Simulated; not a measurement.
# BP and BAs: how the bands change down the column

BP and BAs in single layers of one structure, both from a PBE calculation by the program. They differ in one element alone, P and As, which stand in one column of the periodic table. Each panel has its zero at its own valence-band top.

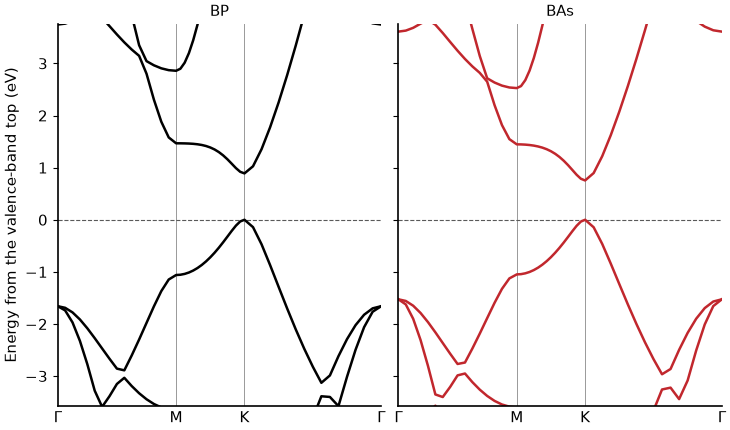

```
compound  a (Å)  gap on the path (eV)    kind  valence top  conduction bottom
      BP   3.21                  0.89  direct            K                  K
     BAs   3.37                  0.75  direct            K                  K
```

From BP to BAs the gap falls, from 0.89 to 0.75 eV. Both gaps are direct on this path. Spin–orbit coupling is left out, which matters most for the heaviest of them.

Wall times of the underlying runs (SCF, bands and DOS, PBE-D3(BJ), 2 atoms, k-mesh 18×18×1, cutoff 420 eV), on shared hosts:

| formula | hardware | wall time |
| --- | --- | --- |
| BP | 2 threads of Arm Neoverse V1 | 5.2 s |
| BAs | 2 threads of Arm Neoverse V2 | 5.8 s |
